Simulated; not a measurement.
# Scatterers in a linear As chain, part 4 of 6

Which defect blocks the current most, and in which spin?

DFT LDA, plane waves, PAW; relaxation of a chain's period (the session's first sound run).

So far, conductance of the junction (G₀): step 5 (transmission between the leads, 14 atoms, spin collinear …) 1.17. Also absolute moment (μB): step 4 (relaxing the junction, 14 atoms, defect one As replaced by …) 4.19; step 5 4.18.

### Step 7. Relaxing the junction, 16 atoms, defect CO placed at the side, top site

This step: DFT LDA, plane waves, PAW; relaxation of a junction in a chain, ends held.

System of this step: linear As chain, CO placed at the side, top site. The cell holds 16 atoms: 14 As, 1 C and 1 O. Cell: a = 7.500 Å, b = 7.500 Å, c = 31.971 Å, α = 90.0°, β = 90.0°, γ = 90.0°. Regions: held atoms, 7 atoms (7 As); free atoms, 9 atoms (7 As, 1 C and 1 O). Vacuum lies along a and b. The structure's axis is c.

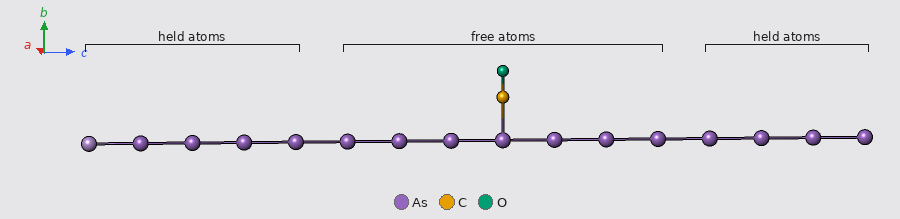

The cell of this step (arsenic purple, carbon orange, oxygen teal). Some periodic images of atoms are drawn too.

9 atoms at the defect are free to relax, while 7 stay where the perfect chain has them, so that the ends still repeat as a lead.

input.yaml

```yaml
crystal:
  lattice:
    - [7.5, 0.0, 0.0]
    - [0.0, 7.5, 0.0]
    - [0.0, 0.0, 31.9714378487]
  atoms:
    - { symbol: As, position: [0.5, 0.5, 0.0] }
    - { symbol: As, position: [0.5, 0.5, 0.071428571] }
    - { symbol: As, position: [0.5, 0.5, 0.142857143] }
    - { symbol: As, position: [0.5, 0.5, 0.214285714] }
    - { symbol: As, position: [0.5, 0.5, 0.285714286] }
    - { symbol: As, position: [0.5, 0.5, 0.357142857] }
    - { symbol: As, position: [0.5, 0.5, 0.428571429] }
    - { symbol: As, position: [0.5, 0.5, 0.5] }
    - { symbol: As, position: [0.5, 0.5, 0.571428571] }
    - { symbol: As, position: [0.5, 0.5, 0.642857143] }
    - { symbol: As, position: [0.5, 0.5, 0.714285714] }
    - { symbol: As, position: [0.5, 0.5, 0.785714286] }
    - { symbol: As, position: [0.5, 0.5, 0.857142857] }
    - { symbol: As, position: [0.5, 0.5, 0.928571429] }
    - { symbol: C, position: [0.5, 0.7522, 0.5] }
    - { symbol: O, position: [0.5, 0.905533333, 0.5], spin: 0.3 }
magnetization:
  spin_polarized: true
kpoints:
  mp_grid: { grid: [1, 1, 2] }
scf:
  occupations: { method: fermi_dirac, width: 0.05 }
hamiltonian:
  xc: lda
relax:
  constraints: [{ sites: [0, 1, 2, 3, 11, 12, 13] }]
  f_tol: 0.03
  max_steps: 40
```

Started as:

```
$ dft run input.yaml --threads 4 --pin off --max-ram 8192MiB --backend cpu --events-out ev --progress --plain --runs-dir out
```

Numbers of over 12 decimals in the logs are rounded to 6 here.

Output:

```text
[...]
Crystal: 16 atoms, lattice volume = 1798.393 Å³
Basis set: ecut = 420 eV, 35219 PW (Γ)
Bands: 133, of which v1, the nominal top of the filled ones, is band 110 counted from 1 (109 counted from 0)
Symmetry: 4 space group operations
[...]
k-points: 2
[...]
Starting moments: Σ|m| = 0.3 μB on 1 of 16 sites
[...]
SCF iter  17: F=-67607.235918 eV  HF=-67607.235918 eV  |F-HF|=1.49e-8  |Δ(HF+E_count)|=   4.62e-8  Δρ=6.85e-7 (↑6.85e-7 ↓5.17e-7)  dr2=2.06e-8  dr2_m=4.05e-9  M=-0.000 μB ∫|m|=0.000 μB  ethr=5.99e-11  ⟨swp⟩=2.0  Hψ=988  notcnv=0
[...]
SCF 1 converged in 17 iterations: F = -67607.235918 eV  dr2 = 2.06e-8
[...]
relax step   1: F+E_penalty+E_count = -67607.23591819 eV  Δ(F+E_penalty+E_count) = +0.000e0 eV  max|allowed force component| = 1.836e0 eV/Å  Δτ_max = 0.0000 Å  (17 SCF iters, dr2 threshold 2.25e-5 eV, accepted)
[...]
SCF iter   9: F=-67607.466979 eV  HF=-67607.466979 eV  |F-HF|=4.95e-7  |Δ(HF+E_count)|=   4.46e-7  Δρ=6.00e-6 (↑5.22e-6 ↓6.00e-6)  dr2=1.76e-6  dr2_m=5.54e-8  M=-0.000 μB ∫|m|=0.000 μB  ethr=4.85e-9  ⟨swp⟩=2.0  Hψ=1276  notcnv=0
[...]
SCF 2 converged in 9 iterations: F = -67607.466979 eV  dr2 = 1.76e-6
[...]
relax step   2: F+E_penalty+E_count = -67607.46697873 eV  Δ(F+E_penalty+E_count) = -2.311e-1 eV  max|allowed force component| = 8.219e-1 eV/Å  Δτ_max = 0.0899 Å  (9 SCF iters, dr2 threshold 1.00e-4 eV, accepted)
SCF iter   1: F=—  HF=-67607.677840 eV  |F-HF|=—  |Δ(HF+E_count)|=         —  Δρ=3.71e-3 (↑3.71e-3 ↓3.37e-3)  dr2=3.33e-1  dr2_m=9.14e-3  M=-0.000 μB ∫|m|=0.010 μB  β_m=0.30  ethr=1.48e-3  ⟨swp⟩=4.0  Hψ=1106  notcnv=0  defer=16
[...]
SCF iter  10: F=-67607.596648 eV  HF=-67607.596648 eV  |F-HF|=9.14e-9  |Δ(HF+E_count)|=   2.01e-7  Δρ=2.72e-6 (↑2.72e-6 ↓2.67e-6)  dr2=3.58e-7  dr2_m=1.55e-8  M=0.000 μB ∫|m|=0.000 μB  ethr=1.78e-9  ⟨swp⟩=1.0  Hψ=1190  notcnv=0
[...]
SCF 3 converged in 10 iterations: F = -67607.596648 eV  dr2 = 3.58e-7
relax step   3: F+E_penalty+E_count = -67607.59664803 eV  Δ(F+E_penalty+E_count) = -1.297e-1 eV  max|allowed force component| = 3.784e-1 eV/Å  Δτ_max = 0.1778 Å  (10 SCF iters, dr2 threshold 4.22e-5 eV, accepted)
[... from here on, the SCF cycles and remarks between the steps are left out ...]
relax step   4: F+E_penalty+E_count = -67607.81253056 eV  Δ(F+E_penalty+E_count) = -2.159e-1 eV  max|allowed force component| = 7.676e-1 eV/Å  Δτ_max = 0.1946 Å  (9 SCF iters, dr2 threshold 2.87e-5 eV, accepted)
relax step   5: F+E_penalty+E_count = -67608.04130362 eV  Δ(F+E_penalty+E_count) = -2.288e-1 eV  max|allowed force component| = 4.369e-1 eV/Å  Δτ_max = 0.1973 Å  (6 SCF iters, dr2 threshold 1.00e-4 eV, accepted)
relax step   6: F+E_penalty+E_count = -67608.11070655 eV  Δ(F+E_penalty+E_count) = -6.940e-2 eV  max|allowed force component| = 7.301e-1 eV/Å  Δτ_max = 0.1902 Å  (6 SCF iters, dr2 threshold 6.19e-5 eV, accepted)
relax step   7: F+E_penalty+E_count = -67608.29026941 eV  Δ(F+E_penalty+E_count) = -1.796e-1 eV  max|allowed force component| = 8.878e-1 eV/Å  Δτ_max = 0.1951 Å  (5 SCF iters, dr2 threshold 1.00e-4 eV, accepted)
relax step   8: F+E_penalty+E_count = -67608.47151426 eV  Δ(F+E_penalty+E_count) = -1.812e-1 eV  max|allowed force component| = 9.438e-1 eV/Å  Δτ_max = 0.1905 Å  (6 SCF iters, dr2 threshold 1.00e-4 eV, accepted)
relax step   9: F+E_penalty+E_count = -67608.62451935 eV  Δ(F+E_penalty+E_count) = -1.530e-1 eV  max|allowed force component| = 5.694e-1 eV/Å  Δτ_max = 0.1963 Å  (9 SCF iters, dr2 threshold 1.00e-4 eV, accepted)
relax step  10: F+E_penalty+E_count = -67608.61620529 eV  Δ(F+E_penalty+E_count) = +8.314e-3 eV  max|allowed force component| = 3.576e-1 eV/Å  Δτ_max = 0.1933 Å  (6 SCF iters, dr2 threshold 1.00e-4 eV, rejected (line search))
relax step  11: F+E_penalty+E_count = -67608.67919777 eV  Δ(F+E_penalty+E_count) = -5.468e-2 eV  max|allowed force component| = 3.171e-1 eV/Å  Δτ_max = 0.0967 Å  (15 SCF iters, accepted)
relax step  12: F+E_penalty+E_count = -67608.72314338 eV  Δ(F+E_penalty+E_count) = -4.395e-2 eV  max|allowed force component| = 1.953e-1 eV/Å  Δτ_max = 0.1000 Å  (10 SCF iters, dr2 threshold 3.12e-5 eV, accepted)
relax step  13: F+E_penalty+E_count = -67608.73429089 eV  Δ(F+E_penalty+E_count) = -1.115e-2 eV  max|allowed force component| = 7.808e-2 eV/Å  Δτ_max = 0.1218 Å  (11 SCF iters, dr2 threshold 1.18e-5 eV, accepted)
relax step  14: F+E_penalty+E_count = -67608.73799953 eV  Δ(F+E_penalty+E_count) = -3.709e-3 eV  max|allowed force component| = 1.796e-2 eV/Å  Δτ_max = 0.0537 Å  (12 SCF iters, dr2 threshold 9.75e-7 eV, accepted)
relax step  15: F+E_penalty+E_count = -67608.73799953 eV  Δ(F+E_penalty+E_count) = -2.459e-9 eV  max|allowed force component| = 1.796e-2 eV/Å  Δτ_max = 0.0000 Å  (5 SCF iters, accepted)
relax step  16: F+E_penalty+E_count = -67608.73905365 eV  Δ(F+E_penalty+E_count) = -1.054e-3 eV  max|allowed force component| = 2.135e-2 eV/Å  Δτ_max = 0.0657 Å  (14 SCF iters, accepted)
relax step  17: F+E_penalty+E_count = -67608.73987867 eV  Δ(F+E_penalty+E_count) = -8.250e-4 eV  max|allowed force component| = 3.597e-2 eV/Å  Δτ_max = 0.0911 Å  (16 SCF iters, accepted)
relax step  18: F+E_penalty+E_count = -67608.74044833 eV  Δ(F+E_penalty+E_count) = -5.697e-4 eV  max|allowed force component| = 4.944e-2 eV/Å  Δτ_max = 0.0764 Å  (12 SCF iters, dr2 threshold 1.29e-6 eV, accepted)
relax step  19: F+E_penalty+E_count = -67608.74067143 eV  Δ(F+E_penalty+E_count) = -2.231e-4 eV  max|allowed force component| = 2.103e-2 eV/Å  Δτ_max = 0.0116 Å  (8 SCF iters, dr2 threshold 2.44e-6 eV, accepted)
[...]
SCF iter   5: F=-67608.740671 eV  HF=-67608.740671 eV  |F-HF|=2.33e-10  |Δ(HF+E_count)|=   4.29e-9  Δρ=1.19e-7 (↑1.19e-7 ↓7.93e-8)  dr2=7.67e-10  dr2_m=6.54e-11  M=-0.000 μB ∫|m|=0.000 μB  ethr=1.52e-11  ⟨swp⟩=2.0  Hψ=1176  notcnv=0
[...]
SCF 20 converged in 5 iterations: F = -67608.740671 eV  dr2 = 7.67e-10
relax step  20: F+E_penalty+E_count = -67608.74067146 eV  Δ(F+E_penalty+E_count) = -3.817e-8 eV  max|allowed force component| = 2.099e-2 eV/Å  Δτ_max = 0.0000 Å  (5 SCF iters, accepted)
SCF converged after 5 iterations
Magnetization: -0.0000 μB (110.0000 up, 110.0000 down)
Absolute magnetization: 0.0000 μB (∫|ρ↑−ρ↓|, with the PAW one-centre terms)
[...]
Per-site moments (μB) at R_I (Å): [(4.8713776014939956e-9, 0.942016), (4.950633019768224e-9, 0.942016), (-1.919618830928573e-10, 0.942016), (8.571058785970327e-9, 0.911865), (-1.3060948709261735e-8, 0.911865), (-1.9047067535962576e-8, 0.894169), (2.8993888347044333e-8, 0.894169), (-4.2355088782504084e-8, 0.739299), (2.899388833983126e-8, 0.894169), (-1.904706753834758e-8, 0.894169), (-1.3060948747778643e-8, 0.911865), (8.571058777110857e-9, 0.911865), (-1.9196166932378972e-10, 0.942016), (4.9506329595437076e-9, 0.942016), (6.910190071402897e-7, 0.475661), (-1.4067029643353776e-6, 0.475661)]
Free energy (F): -67608.740671 eV
[...]
Internal energy: -67608.664721 eV  (E = F + TS)
E sigma→0 (E₀):  -67608.702696 eV
Entropy (-TS):   -0.075951 eV (-4.747 meV/atom)
Fermi energy:    -2.566854 eV
[...]
--- Forces (eV/Å), atoms counted from 1 ---
  atom   1  As     0.00000000    -0.02635426     0.00000000
  atom   2  As     0.00000000     0.01507474    -0.21410318
  atom   3  As     0.00000000     0.01809068    -0.39477511
  atom   4  As     0.00000000    -0.01828260     1.22755015
  atom   5  As     0.00000000    -0.00317809    -0.00874847
  atom   6  As     0.00000000     0.00997630     0.00385658
  atom   7  As     0.00000000    -0.00822789    -0.00930395
  atom   8  As     0.00000000    -0.02099445     0.00000000
  atom   9  As     0.00000000    -0.00822789     0.00930395
  atom  10  As     0.00000000     0.00997630    -0.00385658
  atom  11  As     0.00000000    -0.00317809     0.00874847
  atom  12  As     0.00000000    -0.01828260    -1.22755015
  atom  13  As     0.00000000     0.01809068     0.39477511
  atom  14  As     0.00000000     0.01507474     0.21410318
  atom  15  C      0.00000000     0.01577757     0.00000000
  atom  16  O      0.00000000     0.00466976     0.00000000
  max |Σ_I F_I| component: 4.94e-6 eV/Å
--- Relaxed structure (20 steps of the walk, 19 accepted, 0 SCFs on fresh bases) ---
  F+E_penalty+E_count = -67608.74067146 eV   max|allowed force component| = 2.099e-2 eV/Å
  atoms:
    - { symbol: As, position: [0.5, 0.5, 0.0] }
    - { symbol: As, position: [0.5, 0.5, 0.071428571] }
    - { symbol: As, position: [0.5, 0.5, 0.142857] }
    - { symbol: As, position: [0.5, 0.5, 0.214286] }
    - { symbol: As, position: [0.5, 0.541432, 0.282742] }
    - { symbol: As, position: [0.5, 0.396895, 0.368399] }
    - { symbol: As, position: [0.5, 0.613863, 0.413192] }
    - { symbol: As, position: [0.5, 0.524436, 0.5] }
    - { symbol: As, position: [0.5, 0.613863, 0.586808] }
    - { symbol: As, position: [0.5, 0.396895, 0.631601] }
    - { symbol: As, position: [0.5, 0.541432, 0.717258] }
    - { symbol: As, position: [0.5, 0.5, 0.785714] }
    - { symbol: As, position: [0.5, 0.5, 0.857143] }
    - { symbol: As, position: [0.5, 0.5, 0.928571429] }
    - { symbol: C, position: [0.5, 0.763401, 0.5] }
    - { symbol: O, position: [0.5, 0.917150, 0.5] }
```

Wall time 1.7 min (4 threads of AMD EPYC 9B45 (Zen 5), shared host); peak memory 3.8 GiB; 5.9 min of CPU time.

The steps of the relaxation:

```
step  energy less that of the first step (eV)  largest force component (eV/Å)
   1                                   0.0000                          1.8362
   2                                  -0.2311                          0.8219
   3                                  -0.3607                          0.3784
   4                                  -0.5766                          0.7676
   5                                  -0.8054                          0.4369
   6                                  -0.8748                          0.7301
   7                                  -1.0544                          0.8878
   8                                  -1.2356                          0.9438
   9                                  -1.3886                          0.5694
  10                                  -1.3803                          0.3576
  11                                  -1.4433                          0.3171
  12                                  -1.4872                          0.1953
  13                                  -1.4984                          0.0781
  14                                  -1.5021                          0.0180
  15                                  -1.5021                          0.0180
  16                                  -1.5031                          0.0213
  17                                  -1.5040                          0.0360
  18                                  -1.5045                          0.0494
  19                                  -1.5048                          0.0210
  20                                  -1.5048                          0.0210
```

Relaxation step 10 was tried and not accepted.

Forces are held to the 4 operations that the run works with; a distortion that breaks them can't arise in this run.

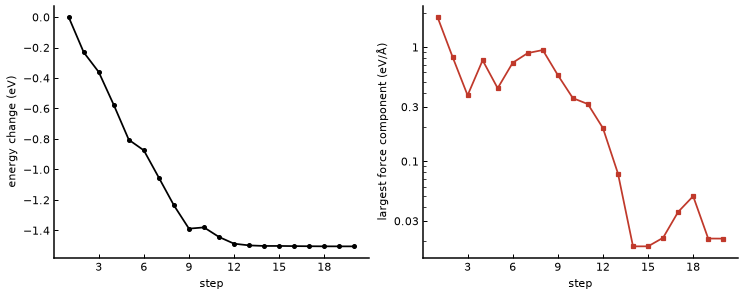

Energy and largest force along the relaxation.

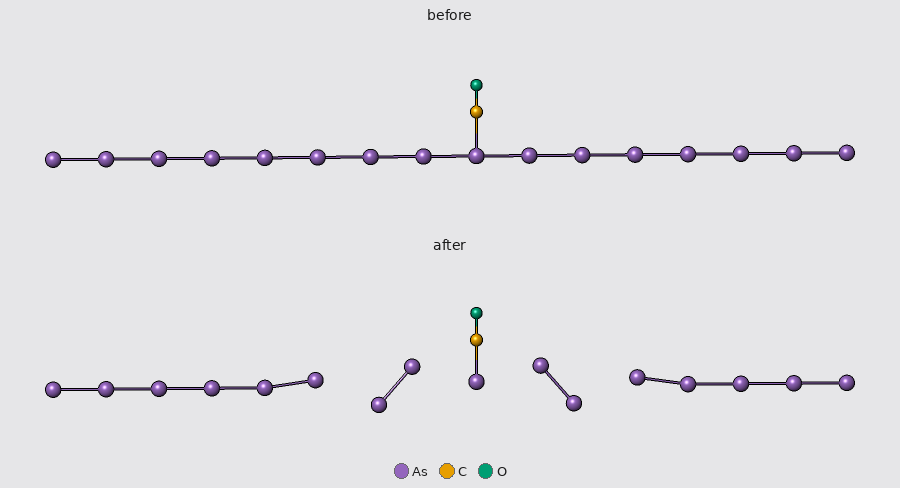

Before and after, at one scale.

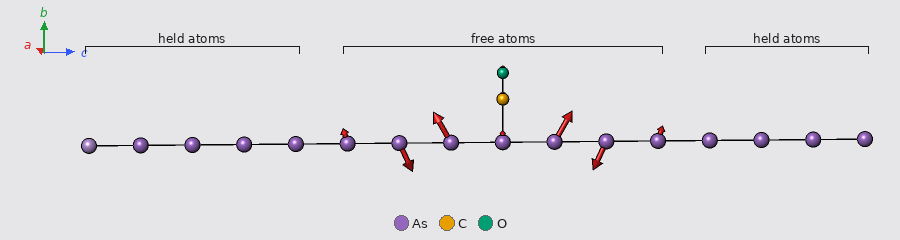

Displacements in the relaxation, exaggerated; the longest in the cell stands for 0.99 Å. Some periodic images of atoms are drawn too.

The atoms that moved most (Å):

```
atom     dx      dy      dz  length
 As7  0.000   0.854  -0.492   0.985
 As9  0.000   0.854   0.492   0.985
As10  0.000  -0.773  -0.360   0.853
 As6  0.000  -0.773   0.360   0.853
As11  0.000   0.311   0.095   0.325
 As5  0.000   0.311  -0.095   0.325
 As8  0.000   0.183   0.000   0.183
 O16  0.000   0.087   0.000   0.087
```

The relaxed structure:

```cif
data_structure
_symmetry_space_group_name_H-M 'P 1'
_symmetry_Int_Tables_number 1
_cell_length_a 7.5000
_cell_length_b 7.5000
_cell_length_c 31.9714
_cell_angle_alpha 90.000
_cell_angle_beta 90.000
_cell_angle_gamma 90.000
_cell_volume 1798.39
loop_
_atom_site_label
_atom_site_type_symbol
_atom_site_fract_x
_atom_site_fract_y
_atom_site_fract_z
_atom_site_occupancy
As1 As 0.50000 0.50000 0.00000 1
As2 As 0.50000 0.50000 0.07143 1
As3 As 0.50000 0.50000 0.14286 1
As4 As 0.50000 0.50000 0.21429 1
As5 As 0.50000 0.54143 0.28274 1
As6 As 0.50000 0.39689 0.36840 1
As7 As 0.50000 0.61386 0.41319 1
As8 As 0.50000 0.52444 0.50000 1
As9 As 0.50000 0.61386 0.58681 1
As10 As 0.50000 0.39689 0.63160 1
As11 As 0.50000 0.54143 0.71726 1
As12 As 0.50000 0.50000 0.78571 1
As13 As 0.50000 0.50000 0.85714 1
As14 As 0.50000 0.50000 0.92857 1
C15 C 0.50000 0.76340 0.50000 1
O16 O 0.50000 0.91715 0.50000 1
```

Numbers from this step:

| Quantity | Value |
| --- | --- |
| energy at zero smearing | -67608.7027 eV |

The largest force component on a free atom ends at 0.021 eV/Å, under the limit of 0.03. C ends nearest to O at 1.15 Å and As at 1.79 Å. 4 atoms of the wire itself, hydrogen apart, moved by over 0.45 Å, up to 0.99 Å.

### Step 8. Transmission between the leads, 16 atoms, spin none, defect CO placed at the side, top site

This step: DFT LDA, plane waves, PAW; transmission of a junction in a chain.

The transmission is computed for this geometry, without spin, unlike the transmission run before.

input.yaml

```yaml
crystal:
  lattice:
    - [7.5, 0.0, 0.0]
    - [0.0, 7.5, 0.0]
    - [0.0, 0.0, 31.9714378487]
  atoms:
    - { symbol: As, position: [0.5, 0.5, 0.0] }
    - { symbol: As, position: [0.5, 0.5, 0.071428571] }
    - { symbol: As, position: [0.5, 0.5, 0.142857143] }
    - { symbol: As, position: [0.5, 0.5, 0.214285714] }
    - { symbol: As, position: [0.5, 0.5414323917, 0.282741561] }
    - { symbol: As, position: [0.5, 0.3968947175, 0.3683989897] }
    - { symbol: As, position: [0.5, 0.6138630492, 0.4131915501] }
    - { symbol: As, position: [0.5, 0.5244355377, 0.5] }
    - { symbol: As, position: [0.5, 0.6138630492, 0.5868084499] }
    - { symbol: As, position: [0.5, 0.3968947175, 0.6316010103] }
    - { symbol: As, position: [0.5, 0.5414323917, 0.717258439] }
    - { symbol: As, position: [0.5, 0.5, 0.785714286] }
    - { symbol: As, position: [0.5, 0.5, 0.857142857] }
    - { symbol: As, position: [0.5, 0.5, 0.928571429] }
    - { symbol: C, position: [0.5, 0.7634007096, 0.5] }
    - { symbol: O, position: [0.5, 0.9171496013, 0.5] }
kpoints:
  mp_grid: { grid: [1, 1, 4] }
scf:
  occupations: { method: fermi_dirac, width: 0.05 }
hamiltonian:
  xc: lda
output:
  transmission:
    e_range: [-2, 2]
    de: 0.035
    kmesh: [1, 1]
    reduced_basis: true
    leads: [[13, 0]]
  dos: { projected: true, e_range: [-4, 3] }
  write_potential: true
  write_density: true
  volumetric_format: npy
```

Output:

```text
[...]
Crystal: 16 atoms, lattice volume = 1798.393 Å³
Basis set: ecut = 420 eV, 35219 PW (Γ)
Bands: 132, of which v1, the nominal top of the filled ones, is band 110 counted from 1 (109 counted from 0)
Symmetry: 4 space group operations
[...]
k-points: 3 of 4
[...]
SCF iter   1: F=—  HF=-67608.828360 eV  |F-HF|=—  |Δ(HF+E_count)|=         —  Δρ=3.90e-3  dr2=1.08e0  ethr=1.77e-3  ⟨swp⟩=6.0  Hψ=1383  notcnv=0  defer=14
[...]
SCF iter   9: F=-67608.725040 eV  HF=-67608.725040 eV  |F-HF|=5.55e-8  |Δ(HF+E_count)|=   1.65e-7  Δρ=1.60e-6  dr2=8.86e-8  ethr=4.55e-11  ⟨swp⟩=11.7  Hψ=1297  notcnv=0
SCF 1 converged in 9 iterations: F = -67608.725040 eV  dr2 = 8.86e-8
[...]
transmission: 40 of 240 steps passed
transmission: 80 of 240 steps passed
[...]
transmission: 240 of 240 steps passed
[...]
SCF converged after 9 iterations
Free energy (F): -67608.725040 eV
[...]
Internal energy: -67608.651228 eV  (E = F + TS)
E sigma→0 (E₀):  -67608.688134 eV
Entropy (-TS):   -0.073812 eV (-4.613 meV/atom)
Fermi energy:    -2.576572 eV
[...]
--- Band table (eV) ---
  k-point 0: bands = [... 106 lower, -3.3941, -3.1165, -3.0978, -2.6095, -2.4789, -2.2390, -2.0849, -1.7162, ... 18 higher]
  k-point 1: bands = [... 106 lower, -3.3577, -3.1328, -3.1277, -2.7022, -2.4609, -2.4027, -1.8835, -1.6779, ... 18 higher]
  k-point 2: bands = [... 106 lower, -3.3082, -3.1812, -3.1602, -2.8383, -2.4447, -2.4429, -1.8286, -1.7131, ... 18 higher]
--- Transmission ---
  basis      : 497 plane waves across, 40 finite elements along
  points     : 1, standing for a mesh of 1 x 1
  unconverged: the k-mesh may be too coarse, since an axis without vacuum has one point: set a kmesh with more there, and mesh_tolerance
[...]
filled         : 73.3 meV over the level at which it is neutral
    channels       : 3.000000e0 a spin
[...]
junction   : crystal 0 to crystal 0, 0.44 to 30.13 Å
    transmission   : 1.006537e0 a spin
    error estimate : 1.797302e-4 a spin from the reduction of the transverse basis, at the most 5.109544e-4 at 1.465000 eV
    conductance    : 1.3719e14 S/m² at 300 K (1.3709e14 on every other energy)
[...]
resistance     : 4.8695e-3 Ω µm² beyond half of each lead's own
```

Wall time 21 s (4 threads); peak memory 2.8 GiB; 77 s of CPU time.

This step gave:

```yaml
energy_at_zero_smearing: -67608.6881 eV
transmission_at_the_energy_nearest_the_fermi_level_one_spin: 1.007
step_of_the_lead_s_hamiltonian: 142.2 meV
conductance_of_the_junction: 0.9960 G₀
```

Transmission, one spin against energy, zero at the Fermi level:

```
energy (eV)  transmission, one spin
     -2.000                   0.369
     -1.790                    1.91
     -1.615                    1.85
     -1.405                   0.891
     -1.195                   0.698
     -0.985                   0.515
     -0.810                   0.651
     -0.740                    1.40
     -0.600                   0.506
     -0.390                   0.598
     -0.215                   0.818
     -0.005                    1.01
      0.205                   0.846
      0.415                   0.443
      0.590                   0.502
      0.800                   0.509
      1.010                   0.661
      1.185                    1.15
      1.395                    1.94
      1.500                    1.99
      1.605                    1.49
      1.815                    1.03
```

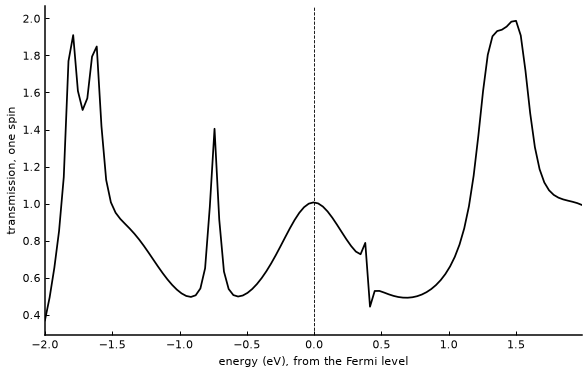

Transmission, one spin, plotted against energy.

The open channels of the lead, one spin stays at 3 for energy from -2 to 1.99 eV.

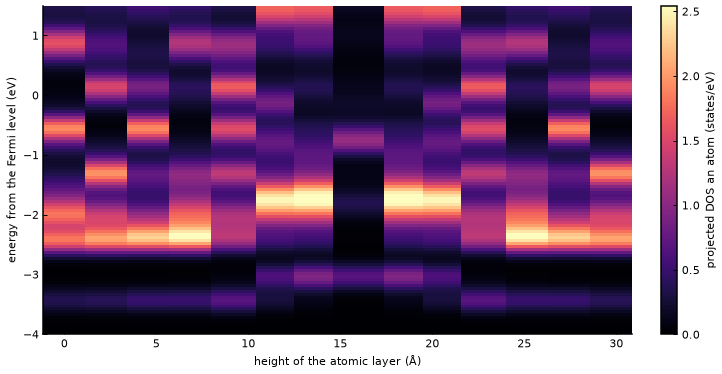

Projected DOS an atom over height of the atomic layer and energy from the Fermi level. Layers: As As As As As As As AsCO As As As As As As (hydrogen named only where alone); broadened by a Gaussian of 0.15 eV, since few k-points sample the long cell.

The conductance is 0.996 G₀, with 3 channels a spin open in the lead. The lead's Hamiltonian steps by 142.2 meV, which the program calls too much for a lead. The largest term of the program's error estimate is 10 %.

(Part 4 of 6 ends here.)

[Logs are printed without paths, hosts, clocks, repeated set-up lines and the standing remarks that a program may print on its own settings, such as how far it seeks lower states.]

[Hosts, paths, dates, database ids (printed as entryN), source tags and the programs' standing remarks are cut or masked in the printed files.]
